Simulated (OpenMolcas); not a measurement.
**Excited-state calculation, with input and output: InH3 (part 1 of 4)**

System: InH3, SMILES [H][In]([H])[H].
Method: CASPT2/ANO-RCC-VDZP, DKH2 (OpenMolcas 26.06).

The geometry comes from this level: GFN2-xTB.

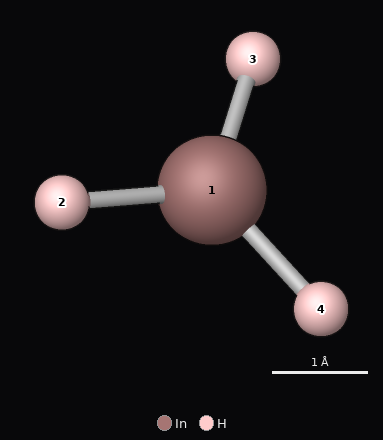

Fig. 1: The input geometry (ball-and-stick view, seen at a tilt; atoms are numbered from 1 in the order of the input). Sticks mark near contacts.

Results in brief

```csv
quantity,value
outcome,converged
total energy,−5879.201971 hartree
CASSCF energy,−5878.800939 hartree
basis functions,58
hardware,"1 thread of Arm Neoverse V1, 24 GiB of memory available, shared host"
wall time,7.8 s
peak memory,0.41 GiB
```

Notes

Settings noted for this run: fock set to G1 (from default).

Input file
```
* H3In CASPT2
>>> EXPORT MOLCAS_PRINT=2
&gateway
xbas
In.ANO-RCC-VDZP
H.ANO-RCC-VDZP
End of Basis
zmat
In1
H2 1 1.71856
H3 1 1.718778 2 119.97745
H4 1 1.718048 2 120.12799 3 -179.91513
End of ZMAT
&seward
relativistic = R02E00
&rasscf
fileorb = $CurrDir/step2.RasOrb
spin = 1
nactel = 6 0 0
inactive = 23
ras2 = 6
ciroot = 4 4 1
orblisting = Nothing
&caspt2
multistate = all
ipea = 0
sig1 = 0.2
focktype = G1
```

Launch command:
```bash
export MOLCAS_MEM=1860
pymolcas step4.inp > step4.log
```

The program's output
```
--- Start Module: gateway ---

                                              &GATEWAY

                       available to each process: 1.9 GB of memory, 1 thread

++    Symmetry information:
      ---------------------

                    Character Table for C1

                             E
                    a        1  x, y, xy, Rz, z, xz, Ry, yz, Rx, I
--

++    Basis set information:
      ----------------------

      Basis set label: IN.ANO-RCC...6S5P3D1F.

      Electronic valence basis set:
      ------------------
      Associated Effective Charge  49.000000 au
      Associated Actual Charge     49.000000 au
      Nuclear Model: Point charge

      Shell  nPrim  nBasis  Cartesian Spherical Contaminant
         s      22       6        X
         p      19       5        X
         d      13       3                 X
         f       5       1                 X

      Basis set label: H.ANO-RCC...2S1P.

      Electronic valence basis set:
      ------------------
      Associated Effective Charge   1.000000 au
      Associated Actual Charge      1.000000 au
      Nuclear Model: Point charge

      Shell  nPrim  nBasis  Cartesian Spherical Contaminant
         s       8       2        X
         p       4       1        X
--

++    Molecular structure info:
      -------------------------

                    ************************************************
                    **** Cartesian Coordinates / bohr, angstrom ****
                    ************************************************

     Center  Label                x              y              z                     x              y              z
        1      IN1              0.000000       0.000000       0.000000              0.000000       0.000000       0.000000
        2      H2               0.000000       0.000000       3.247608              0.000000       0.000000       1.718560
        3      H3               2.813507       0.000000      -1.622903              1.488844       0.000000      -0.858803
        4      H4              -2.808037       0.004159      -1.629597             -1.485949       0.002201      -0.862346

                    ***************************************
                    *    InterNuclear Distances / bohr    *
                    ***************************************

               1 IN1           2 H2            3 H3            4 H4
    1 IN1      0.000000
    2 H2       3.247608        0.000000
    3 H3       3.248020        5.624739        0.000000
    4 H4       3.246640        5.627807        5.621549        0.000000

                    *******************************************
                    *    InterNuclear Distances / angstrom    *
                    *******************************************

               1 IN1           2 H2            3 H3            4 H4
    1 IN1      0.000000
    2 H2       1.718560        0.000000
    3 H3       1.718778        2.976484        0.000000
    4 H4       1.718048        2.978107        2.974795        0.000000
--

            Nuclear Potential Energy             45.80003215 au

--- Stop Module: gateway /rc=_RC_ALL_IS_WELL_ ---

--- Start Module: seward ---

                                              &SEWARD

                       available to each process: 1.9 GB of memory, 1 thread

               SEWARD will generate:
                  Multipole Moment integrals up to order  2
                  Kinetic Energy integrals
                  Nuclear Attraction integrals (point charge)
                  One-Electron Hamiltonian integrals
                  Velocity integrals
                  Relativistic Douglas-Kroll-Hess integrals:
                    - Parametrization         : EXP
                    - DKH order of Hamiltonian: 2
                    - DKH order of Properties : 0
                         - multipole moment operators
                         - electric potential operators
                         - contact operators
                  Orbital angular momentum around (  0.0000   0.0000  -0.0000 )
                  Velocity quadrupole around (  0.0000   0.0000  -0.0000 )
                  Atomic mean-field integrals
                  Two-Electron Repulsion integrals

                   Integrals are discarded if absolute value <: 1.00E-14
                   Integral cutoff threshold is set to       <: 1.00E-16

            Nuclear Potential Energy             45.80003215 au

      Basis set specifications :
      Symmetry species         a
      Basis functions           58

--- Stop Module: seward /rc=_RC_ALL_IS_WELL_ ---
--- Module seward spent 3 seconds ---

--- Start Module: rasscf ---

                                              &RASSCF

                       available to each process: 1.9 GB of memory, 1 thread

      Header of the ONEINT file:
      --------------------------

      OrdInt status: non-squared

      Cartesian coordinates in angstrom:
      -----------------------------------------------------
      No.  Label        X            Y            Z
      -----------------------------------------------------
       1   IN1        0.00000000   0.00000000   0.00000000
       2   H2         0.00000000   0.00000000   1.71856000
       3   H3         1.48884353   0.00000000  -0.85880310
       4   H4        -1.48594894   0.00220108  -0.86234553
      -----------------------------------------------------
      Nuclear repulsion energy =   45.80003215

++    Wave function specifications:
      -----------------------------

      Number of closed shell electrons          46
      Number of electrons in active shells       6
      Max number of holes in RAS1 space          0
      Max nr of electrons in RAS3 space          0
      Number of inactive orbitals               23
      Number of active orbitals                  6
      Number of secondary orbitals              29
      Spin quantum number                      0.0
      State symmetry                             1
--

++    Orbital specifications:
      -----------------------

      Symmetry species                           1
                                                 a
      Frozen orbitals                            0
      Inactive orbitals                         23
      Active orbitals                            6
      RAS1 orbitals                              0
      RAS2 orbitals                              6
      RAS3 orbitals                              0
      Secondary orbitals                        29
      Deleted orbitals                           0
      Number of basis functions                 58
--

++    CI expansion specifications:
      ----------------------------

      Number of CSFs                           175
      Number of spin combinations              210
      Number of determinants                   400
      Number of root(s) required                 4
      Root chosen for geometry opt.              4
      CI roots used                              1     2     3     4
      weights                                0.250 0.250 0.250 0.250
      highest root included in the CI            4
      max. size of the explicit Hamiltonian    175
--

++    Optimization specifications:
      ----------------------------

      RASSCF algorithm: Conventional
      Maximum number of macro iterations       200
      Maximum number of SX iterations          100
      Threshold for RASSCF energy            1.000E-08
      Threshold for max MO rotation          1.000E-01
      Threshold for max BLB element          1.000E-04
      Level shift parameter                  5.000E-01
      Make Quasi-Newton update
--

      The MO-coefficients are taken from the file:
      step2.RasOrb
      Title: RASSCF average (pseudo-natural) orbitals

      Total molecular charge    0.00

      ************************************************************************************************************************
      *                                            Wave function control section                                             *
      ************************************************************************************************************************

                                         RASSCF iterations: Energy and convergence statistics
                                         ----------------------------------------------------

          iter iter root      energy       change     param      element    value   shift minimum  type update hh:mm:ss
 Nr of preliminary CI iterations:   1
      Total energies have been shifted. Add                -5000.00 au
        1   1    2    0  -878.61653746    0.00E+00  -6.49E-06   19  55 1 -1.40E-06   0.19   0.00    SX    NO    0:00:00
        2   1    2    0  -878.61653746   -8.28E-11   3.37E-06   26  35 1  5.66E-07   0.19   0.00    SX    NO    0:00:00
        3   1    2    0  -878.61653746    2.00E-11  -1.73E-06   26  35 1  2.64E-07   0.19   0.00    SX    NO    0:00:00
        4   1    2    0  -878.61653746    0.00E+00  -9.22E-07   26  35 1  1.73E-07   0.19   0.00    SX    NO    0:00:00
      Convergence after  4 iterations
        5   1    2    0  -878.61653746    0.00E+00  -9.22E-07   26  35 1  8.16E-08   0.19   0.00    SX    NO    0:00:00

      ************************************************************************************************************************
                                                      Wave function printout:
                       occupation of active orbitals, and spin coupling of open shells (u,d: Spin up or down)
      ************************************************************************************************************************

      Note: transformation to natural orbitals
      has been made, which may change the order of the CSFs.

      printout of CI-coefficients larger than  0.05 for root  1
      energy=   -5878.800939
      conf/sym  111111     Coeff  Weight
             1  222000  -0.98220 0.96472
            13  220020   0.08769 0.00769
            16  220002   0.05830 0.00340
            21  2ud0ud   0.10597 0.01123
            31  202020   0.06145 0.00378

      printout of CI-coefficients larger than  0.05 for root  2
      energy=   -5878.622614
      conf/sym  111111     Coeff  Weight
             2  22ud00  -0.95479 0.91162
            14  220u0d  -0.12559 0.01577
            18  2udud0  -0.18999 0.03610
            24  u2dud0  -0.06619 0.00438
            32  202u0d  -0.07288 0.00531
            47  2uudd0   0.06528 0.00426
            50  u2udd0   0.06959 0.00484
            59  2u0dud   0.06462 0.00418
            73  20ud20   0.08522 0.00726

      printout of CI-coefficients larger than  0.05 for root  3
      energy=   -5878.616809
      conf/sym  111111     Coeff  Weight
             5  2u2d00   0.89323 0.79785
             8  u22d00  -0.36412 0.13259
            12  220ud0   0.10816 0.01170
            20  2udu0d   0.07734 0.00598
            36  ud2ud0   0.09318 0.00868
            42  022ud0  -0.05369 0.00288
            48  2uud0d   0.06665 0.00444
            51  u2ud0d  -0.06017 0.00362
            53  uu2dd0  -0.07235 0.00523
            57  2u0d20   0.07807 0.00609
            62  2u0d02   0.05214 0.00272
            75  20udud   0.06548 0.00429
            99  uuddud  -0.07011 0.00492

      printout of CI-coefficients larger than  0.05 for root  4
      energy=   -5878.425787
      conf/sym  111111     Coeff  Weight
             5  2u2d00  -0.34066 0.11605
             8  u22d00  -0.88989 0.79191
            12  220ud0  -0.16628 0.02765
            20  2udu0d  -0.16517 0.02728
            30  202ud0  -0.10519 0.01107
            65  u20d20  -0.06517 0.00425
            70  u20d02  -0.05297 0.00281
            83  ududud  -0.05469 0.00299
            99  uuddud  -0.06387 0.00408

      Natural orbitals and occupation numbers for root  1
      sym 1:   1.996931   1.974196   1.964146   0.004163   0.037696   0.022868

      Natural orbitals and occupation numbers for root  2
      sym 1:   1.995230   1.916110   1.004845   1.000000   0.072313   0.011501

      Natural orbitals and occupation numbers for root  3
      sym 1:   1.964317   1.013098   1.929410   1.000000   0.060217   0.032958

      Natural orbitals and occupation numbers for root  4
      sym 1:   1.067636   1.934885   1.888103   0.999998   0.061613   0.047765

      ************************************************************************************************************************
      *                                                    Final results                                                     *
      ************************************************************************************************************************

++    Final optimization conditions:
      ------------------------------

      Average CI energy                           -5878.61653746
      RASSCF energy for state  4                  -5878.42578720
      Super-CI energy                                -0.00000000
      RASSCF energy change                            0.00000000
      Max change in MO coefficients              -1.466E-06
      Max non-diagonal density matrix element    -9.221E-07
      Maximum BLB matrix element                  8.164E-08
      (orbital pair  26,  35 in symmetry   1)
      Norm of electronic gradient            6.442E-02
--

      Final state energy(ies):
      ------------------------

::    RASSCF root number  1 Total energy:  -5878.80093914
::    RASSCF root number  2 Total energy:  -5878.62261441
::    RASSCF root number  3 Total energy:  -5878.61680908
::    RASSCF root number  4 Total energy:  -5878.42578720
      Von Neumann Entropy (Root   1) =  0.24662

      Mulliken population analysis for root number:  1
      -----------------------------------------------

++    Molecular charges:
      ------------------

      Mulliken charges per centre
      ---------------------------

                IN1     H2      H3      H4
      Total   48.2006  1.3428  1.2284  1.2282

      N-E      0.7994 -0.3428 -0.2284 -0.2282

      Total electronic charge=   52.000000

      Total            charge=   -0.000000
--

      Expectation values of various properties for root number:  1
      -----------------------------------------------------------

++    Molecular properties:
      ---------------------

      Charge (e):
                      =   -0.0000
      Dipole Moment (debye):
      Origin of the operator (angstrom)=    0.0000    0.0000   -0.0000
                   X= -4.2144E-03               Y= -3.2619E-03               Z= -6.4718E-01           Total=  6.4721E-01
      Quadrupole Moment (debye*angstrom):
      Origin of the operator (angstrom)=    0.0000    0.0000   -0.0000
                  XX= -3.1426E+01              XY=  5.7650E-03              XZ=  9.7702E-04              YY= -2.3627E+01
                  YZ=  3.0312E-03              ZZ= -3.1933E+01
      In traceless form (debye*angstrom)
                  XX= -3.6460E+00              XY=  8.6475E-03              XZ=  1.4655E-03              YY=  8.0523E+00
                  YZ=  4.5467E-03              ZZ= -4.4062E+00
--

      LoProp population analysis for root number:  1
      -----------------------------------------------

++    LoProp analysis:
      ----------------

++    Static properties:
      ------------------

      LoProp Charges per center

                   IN1      H2       H3       H4
      Nuclear     49.0000   1.0000   1.0000   1.0000
      Electronic -48.6172  -1.1685  -1.1072  -1.1071

      Total        0.3828  -0.1685  -0.1072  -0.1071
--

      Natural Bond Order analysis for root number:  1
```
